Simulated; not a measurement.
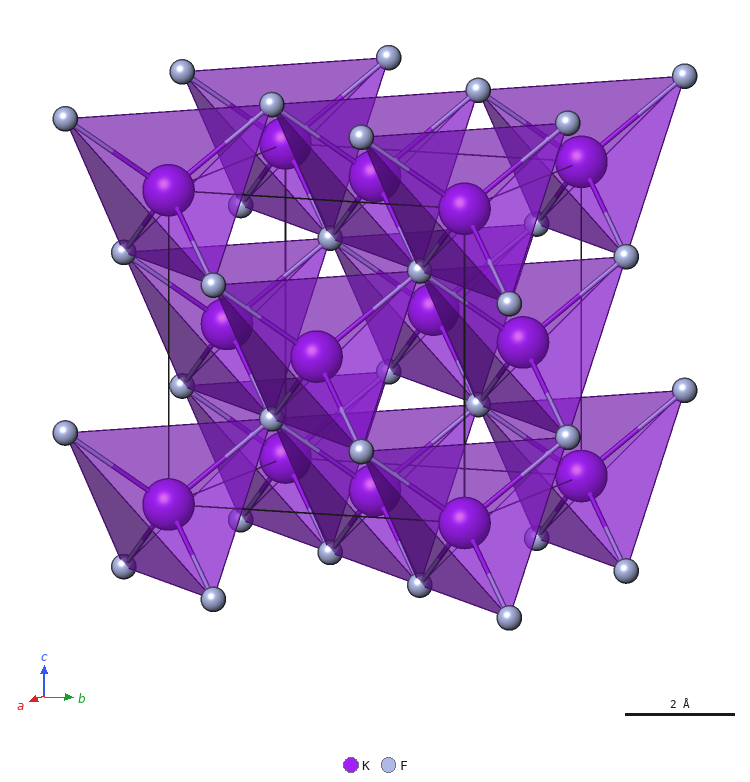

*The input geometry (polyhedral view of the cell 4 times as large as that of the calculation, set on its symmetry axes, seen slightly off an axis; polyhedra are completed across the faces of the cell). An atom can appear more than once, as a periodic image.*

**Wannier-function calculation, with input and output: KF**

KF (F-43m, 2 atoms in the cell), set up with DFT, PBE, plane waves, PAW.

The structure was built on a prototype by a generator. The geometry comes from this level: r2SCAN.

## Input file
```yaml
crystal:
  lattice:
    - [0.0, 2.9354014298, 2.9354014298]
    - [2.9354014298, 0.0, 2.9354014298]
    - [2.9354014298, 2.9354014298, 0.0]
  atoms:
    - { symbol: K, position: [0.0, 0.0, 0.0] }
    - { symbol: F, position: [0.25, 0.25, 0.25] }
kpoints:
  mp_grid: { grid: [6, 6, 6] }
  band_path:
    path:
      - [[0.0, 0.0, 0.0], [-0.5, -0.5, -3.905628360589e-34], [-0.375, -0.375, 0.25]]
      - [[-0.375, -1.508495915393e-17, 0.375], [0.0, 0.0, 0.0], [-1.005663943595e-17, -1.005663943595e-17, 0.5], [-0.5, -0.25, 0.25], [-0.5, -0.5, -3.905628360589e-34]]
    npoints: 10
hamiltonian:
  xc: pbe
scf:
  occupations: { method: fixed }
  n_extra_bands: 6
output:
  forces: false
  stress: false
  eigenvalues: true
  wannier:
    kmesh: [6, 6, 6]
    projections: [{ species: F, l: s, shell: 2 }, { species: F, l: p, shell: 2 }]
    minimise: true
    write_hr: true
    conv_tol: 1.0e-08
    max_iter: 3
```

Machine: 4 threads of Arm Neoverse V2, 24 GiB of memory available, shared host.

Launched with:
```bash
dft run input.yaml --threads 4 --pin off --max-ram 3686MiB --backend cpu --events-out ev --progress --plain --runs-dir out
```

## The program's output
```
Error: invalid value for `output.wannier.max_iter`: must be ≥ 5; got 3
```

## What the run reported

| quantity | value |
| --- | --- |
| outcome | refused by the program |
| space group (tolerance 0.01 Å) | F-43m (216) |

## Diagnosis

Some settings of this run were drawn to be unusual or wrong. The program refused the input: “invalid value for `output.wannier.max_iter`: must be ≥ 5; got 3”

Cost: the run behind this (2 atoms in its input) lasted 0.04 s of wall time on 4 threads of Arm Neoverse V2. The machine was shared, and the program was a development build.
